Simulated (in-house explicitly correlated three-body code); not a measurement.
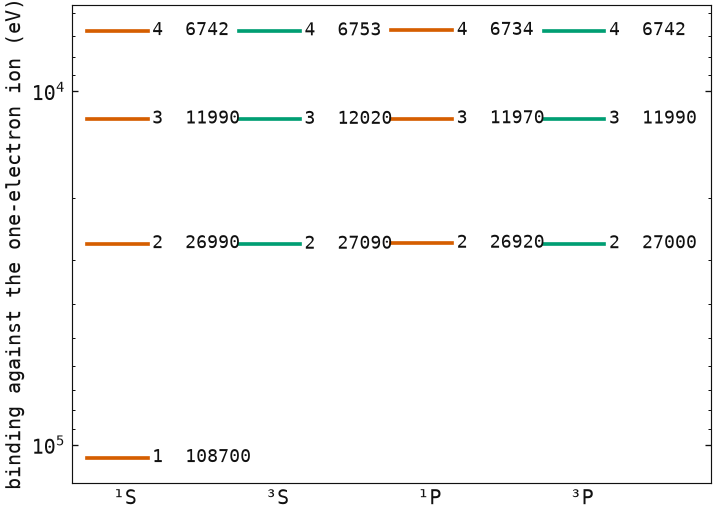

Two electrons around a point charge of unknown size. Computed variationally in 260 exponentially correlated functions with an in-house code, non-relativistic, converged to about 10⁻⁸ of the energy. The plot shows the bound S and P states that converged, by term and principal number n, on a logarithmic scale of binding.

Question: What is the nuclear charge?

Answer: Z = 90 (thorium). The outer electron of the excited states sees a charge of Z − 1, so they are bound by about 13.6 (Z − 1)²/n² eV. The ground state is bound by 108.7 keV. The n = 2 states drawn run, from the deepest, 2 ³S (27.09 keV), 2 ³P (27.00 keV), 2 ¹S (26.99 keV), 2 ¹P (26.92 keV). Exchange puts 2 ³S below 2 ¹S by 105.7 eV and 2 ³P below 2 ¹P by 81.3 eV. Quantum defects n − (Z − 1)/√(2 E(binding)): 2 ³S 0.006, 2 ³P 0.002, 2 ¹S 0.002, 2 ¹P −0.001.

Time and hardware: the run behind this took 30 s of wall time on one thread of Intel Xeon Platinum 8488C (Sapphire Rapids). The host was shared, so the time is rough.
